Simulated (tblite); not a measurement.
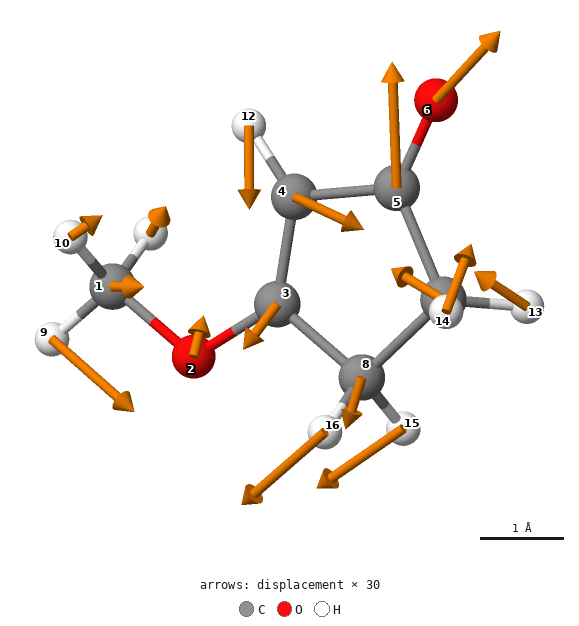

This is a relaxation of C6H8O2. The starting structure is drawn; orange arrows show the displacements, magnified 30 times. The two geometries are superimposed by the best rigid fit.

The picture is a ball-and-stick view, seen at a tilt.

The calculation used GFN2-xTB geometry optimisation, gas phase (tblite 0.8.0). 

### What did the optimiser do to the structure, and how much energy did it gain?

The largest moves after the best rigid fit, 0.052 Å, are those of C and H atoms. By element the largest moves are H 0.052 Å, C 0.051 Å, O 0.042 Å. Among the contacts that change: C–O 1.363 → 1.335 Å, C–O 1.437 → 1.414 Å, C–C 1.505 → 1.528 Å, C–C 1.471 → 1.452 Å. Among the angles between lasting bonds that change: C–C–O 123.2° → 127.6°, C–C–C 106.3° → 110.5°, C–C–C 111.5° → 107.3°. The energy falls by 2.97 kcal/mol in 17 geometry steps.
